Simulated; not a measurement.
Geometry relaxation, with input and output: Si$_{3}$H$_{7}$ (part 1 of 2)

Si$_{3}$H$_{7}$, multiplicity 2, computed with r2SCAN/def2-SVP, UKS.

Figures and captions count atoms from 1; the log counts them from 0 in places.

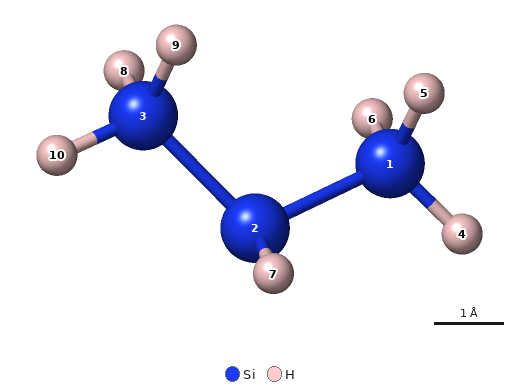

The starting structure (ball-and-stick view, seen at a tilt; atoms are numbered from 1 in the order of the input).

Results in brief:

```csv
quantity,value
outcome,converged
total energy,−872.272047 hartree
basis functions,89
largest force,0.002 eV/Å
⟨S²⟩,0.757
SCF solution under orbital rotations,stable
dipole moment,0.09 D
hardware,"1 thread of Intel Xeon (Granite Rapids), 32 GiB of memory available, shared host"
wall time,57 s
peak memory,0.21 GiB
```

Input file:
```yaml
crystal:
  periodic: [false, false, false]
  atoms:
    - symbol: Si
      position_ang: [-1.292570, 1.366730, -0.525270]
    - symbol: Si
      position_ang: [-0.462570, -0.807300, -0.296320]
    - symbol: Si
      position_ang: [1.631930, -0.774400, 0.742750]
    - symbol: H
      position_ang: [-2.625850, 1.367720, -1.185120]
    - symbol: H
      position_ang: [-0.354030, 2.180440, -1.344070]
    - symbol: H
      position_ang: [-1.422540, 2.000090, 0.814640]
    - symbol: H
      position_ang: [-0.343400, -1.440160, -1.640160]
    - symbol: H
      position_ang: [1.515950, -0.154940, 2.090430]
    - symbol: H
      position_ang: [2.583820, 0.031780, -0.068050]
    - symbol: H
      position_ang: [2.179610, -2.149160, 0.894770]
basis:
  gaussian:
    orbitals: def2-SVP
magnetization:
  spin_polarized: true
  initial_magnetization: 1
hamiltonian:
  xc: r2scan
relax: {}
```

Launched with:
```bash
dft run input.yaml --threads 1 --pin off --max-ram 3480MiB --events-out events.jsonl --progress --plain --runs-dir runs
```

What the program printed:
```
The last accepted step is kept in runs//last_step.txt (removed where the run ends without a failure and the disk answers)
Functional definition: r2SCAN
  name "r2SCAN"
  parameter k0 = 0.174
  parameter k1 = 0.065
  parameter a1 = 4.9479
  exchange = r2scan_x(k0 = k0, k1 = k1, a1 = a1)
  correlation = r2scan_c
994 factors; their error is unknown
mean field evaluation 1: about -23734.9380 eV, gradient 9.3e0 eV
mean field evaluation 2: about -23735.4880 eV, gradient 5.9e0 eV
mean field evaluation 4: about -23735.7984 eV, gradient 2.6e-1 eV
mean field evaluation 8: about -23735.6987 eV, gradient 1.2e-1 eV
mean field evaluation 16: about -23735.6988 eV, gradient 5.0e-5 eV
mean field -23735.69878025 eV, -872.2708415399 hartree, gradient 5.1e-5 eV, S^2 0.756087; 0 other end points of the search recorded, 0 dependent functions left out
the calculation of the forces begins
reference -23735.69879316 eV, -872.2708420142 hartree; 25, 24 occupied and 64, 65 virtual orbitals, 994 factors
relax step   1: F+E_penalty+E_count = -23735.69878025 eV  Δ(F+E_penalty+E_count) = +0.000e0 eV  max|allowed force component| = 2.320e-1 eV/Å  Δτ_max = 0.0000 Å  (30 SCF iters, accepted)
these checks for a lower state are left out or cut short: starts, cluster_reference, orbital_swaps, neighbouring_geometries, increment
994 factors; their error is unknown
mean field -23735.71357443 eV, -872.2713852158 hartree, gradient 2.6e-5 eV, S^2 0.756553; 0 other end points of the search recorded, 0 dependent functions left out
the calculation of the forces begins
reference -23735.71358740 eV, -872.2713856923 hartree; 25, 24 occupied and 64, 65 virtual orbitals, 994 factors
relax step   2: F+E_penalty+E_count = -23735.71357443 eV  Δ(F+E_penalty+E_count) = -1.479e-2 eV  max|allowed force component| = 9.022e-2 eV/Å  Δτ_max = 0.0618 Å  (33 SCF iters, accepted)
these checks for a lower state are left out or cut short: starts, cluster_reference, orbital_swaps, neighbouring_geometries, increment
994 factors; their error is unknown
mean field -23735.72216435 eV, -872.2717008896 hartree, gradient 1.5e-5 eV, S^2 0.756590; 0 other end points of the search recorded, 0 dependent functions left out
the calculation of the forces begins
reference -23735.72217733 eV, -872.2717013664 hartree; 25, 24 occupied and 64, 65 virtual orbitals, 994 factors
relax step   3: F+E_penalty+E_count = -23735.72216435 eV  Δ(F+E_penalty+E_count) = -8.590e-3 eV  max|allowed force component| = 9.152e-2 eV/Å  Δτ_max = 0.0514 Å  (33 SCF iters, accepted)
these checks for a lower state are left out or cut short: starts, cluster_reference, orbital_swaps, neighbouring_geometries, increment
994 factors; their error is unknown
mean field evaluation 32: about -23735.8167 eV, gradient 1.1e0 eV
mean field -23735.72614137 eV, -872.2718470423 hartree, gradient 1.6e-5 eV, S^2 0.756683; 0 other end points of the search recorded, 0 dependent functions left out
the calculation of the forces begins
reference -23735.72615437 eV, -872.2718475200 hartree; 25, 24 occupied and 64, 65 virtual orbitals, 994 factors
relax step   4: F+E_penalty+E_count = -23735.72614137 eV  Δ(F+E_penalty+E_count) = -3.977e-3 eV  max|allowed force component| = 1.053e-1 eV/Å  Δτ_max = 0.0568 Å  (33 SCF iters, accepted)
these checks for a lower state are left out or cut short: starts, cluster_reference, orbital_swaps, neighbouring_geometries, increment
994 factors; their error is unknown
mean field -23735.72881985 eV, -872.2719454748 hartree, gradient 2.6e-5 eV, S^2 0.756747; 0 other end points of the search recorded, 0 dependent functions left out
the calculation of the forces begins
reference -23735.72883284 eV, -872.2719459519 hartree; 25, 24 occupied and 64, 65 virtual orbitals, 994 factors
relax step   5: F+E_penalty+E_count = -23735.72881985 eV  Δ(F+E_penalty+E_count) = -2.678e-3 eV  max|allowed force component| = 4.747e-2 eV/Å  Δτ_max = 0.0823 Å  (32 SCF iters, accepted)
these checks for a lower state are left out or cut short: starts, cluster_reference, orbital_swaps, neighbouring_geometries, increment
994 factors; their error is unknown
mean field -23735.73067182 eV, -872.2720135332 hartree, gradient 1.4e-5 eV, S^2 0.756898; 0 other end points of the search recorded, 0 dependent functions left out
the calculation of the forces begins
reference -23735.73068483 eV, -872.2720140115 hartree; 25, 24 occupied and 64, 65 virtual orbitals, 994 factors
relax step   6: F+E_penalty+E_count = -23735.73067182 eV  Δ(F+E_penalty+E_count) = -1.852e-3 eV  max|allowed force component| = 1.520e-2 eV/Å  Δτ_max = 0.0430 Å  (32 SCF iters, accepted)
these checks for a lower state are left out or cut short: starts, cluster_reference, orbital_swaps, neighbouring_geometries, increment
994 factors; their error is unknown
mean field -23735.72835683 eV, -872.2719284588 hartree, gradient 1.2e-5 eV, S^2 0.756947; 0 other end points of the search recorded, 0 dependent functions left out
the calculation of the forces begins
reference -23735.72836989 eV, -872.2719289390 hartree; 25, 24 occupied and 64, 65 virtual orbitals, 994 factors
relax step   7: F+E_penalty+E_count = -23735.72835683 eV  Δ(F+E_penalty+E_count) = +2.315e-3 eV  max|allowed force component| = 1.070e-1 eV/Å  Δτ_max = 0.0709 Å  (32 SCF iters, rejected (line search))
these checks for a lower state are left out or cut short: starts, cluster_reference, orbital_swaps, neighbouring_geometries, increment
994 factors; their error is unknown
mean field evaluation 64: about -23735.7312 eV, gradient 2.4e-4 eV
mean field -23735.73115421 eV, -872.2720312607 hartree, gradient 1.1e-5 eV, S^2 0.756934; 0 other end points of the search recorded, 0 dependent functions left out
the calculation of the forces begins
reference -23735.73116725 eV, -872.2720317400 hartree; 25, 24 occupied and 64, 65 virtual orbitals, 994 factors
relax step   8: F+E_penalty+E_count = -23735.73115421 eV  Δ(F+E_penalty+E_count) = -4.824e-4 eV  max|allowed force component| = 4.309e-2 eV/Å  Δτ_max = 0.0355 Å  (33 SCF iters, accepted)
these checks for a lower state are left out or cut short: starts, cluster_reference, orbital_swaps, neighbouring_geometries, increment
994 factors; their error is unknown
mean field -23735.73148630 eV, -872.2720434648 hartree, gradient 1.2e-5 eV, S^2 0.756964; 0 other end points of the search recorded, 0 dependent functions left out
the calculation of the forces begins
reference -23735.73149937 eV, -872.2720439450 hartree; 25, 24 occupied and 64, 65 virtual orbitals, 994 factors
relax step   9: F+E_penalty+E_count = -23735.73148630 eV  Δ(F+E_penalty+E_count) = -3.321e-4 eV  max|allowed force component| = 1.908e-2 eV/Å  Δτ_max = 0.0366 Å  (33 SCF iters, accepted)
these checks for a lower state are left out or cut short: starts, cluster_reference, orbital_swaps, neighbouring_geometries, increment
994 factors; their error is unknown
mean field -23735.73144013 eV, -872.2720417681 hartree, gradient 1.1e-5 eV, S^2 0.757039; 0 other end points of the search recorded, 0 dependent functions left out
the calculation of the forces begins
reference -23735.73145321 eV, -872.2720422490 hartree; 25, 24 occupied and 64, 65 virtual orbitals, 994 factors
relax step  10: F+E_penalty+E_count = -23735.73144013 eV  Δ(F+E_penalty+E_count) = +4.617e-5 eV  max|allowed force component| = 2.225e-2 eV/Å  Δτ_max = 0.0182 Å  (34 SCF iters, rejected (line search))
these checks for a lower state are left out or cut short: starts, cluster_reference, orbital_swaps, neighbouring_geometries, increment
994 factors; their error is unknown
mean field -23735.73156658 eV, -872.2720464151 hartree, gradient 2.7e-5 eV, S^2 0.756987; 0 other end points of the search recorded, 0 dependent functions left out
the calculation of the forces begins
reference -23735.73157965 eV, -872.2720468955 hartree; 25, 24 occupied and 64, 65 virtual orbitals, 994 factors
relax step  11: F+E_penalty+E_count = -23735.73156658 eV  Δ(F+E_penalty+E_count) = -8.028e-5 eV  max|allowed force component| = 1.677e-3 eV/Å  Δτ_max = 0.0043 Å  (27 SCF iters, accepted)
994 factors; their error is unknown
mean field evaluation 96: about -23735.7314 eV, gradient 1.2e-1 eV
```

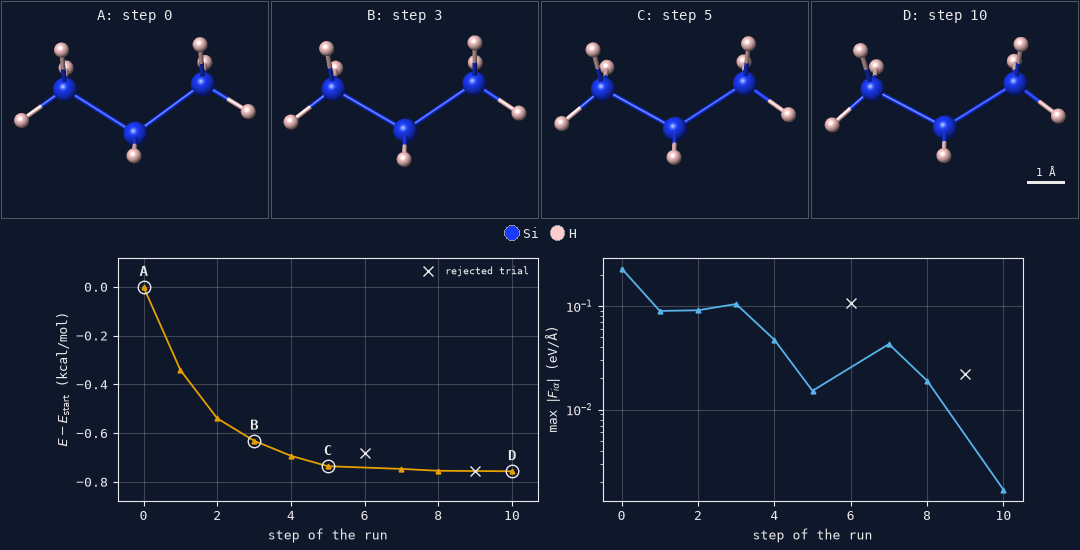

Frames of the relaxation (ball-and-stick view, seen at a tilt) above the curves, on which the letters mark them (the first geometry is step 0 here and step 1 in the log).

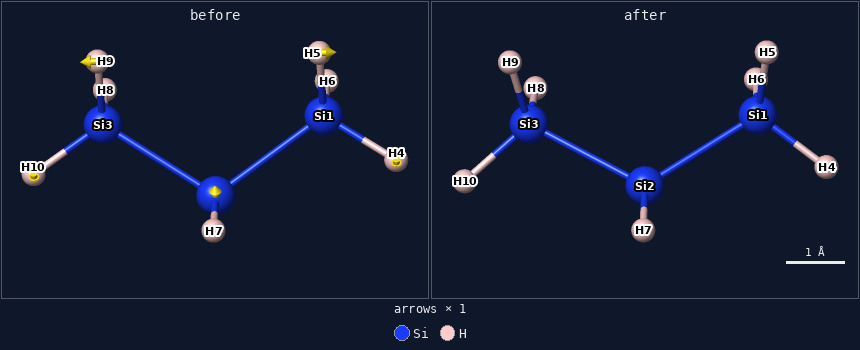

Before (left) and after (right) the relaxation, at one scale (ball-and-stick view, seen at a tilt). The yellow arrows give the displacements, at true length. After 10 geometry steps the energy has fallen by 0.76 kcal/mol. The largest force component goes from 0.23 to 0.0017 eV/Å. The line search rejected the trial steps at points 6, 9 (counted from 0) and went back. The largest moves after the best rigid fit, 0.31 Å, are those of H5 and H9. By element the largest moves are H 0.31 Å, Si 0.22 Å. Among the contacts that change: Si1–H5 1.488 → 1.498 Å, Si1–H4 1.488 → 1.495 Å, Si1–Si2 2.338 → 2.332 Å. Among the angles that change: Si1–Si2–Si3 110.4° → 117.2°, Si1–Si2–H7 109.6° → 113.8°, Si2–Si1–H5 109.8° → 112.1°. (Atoms are counted from 1 in the order of the input.)
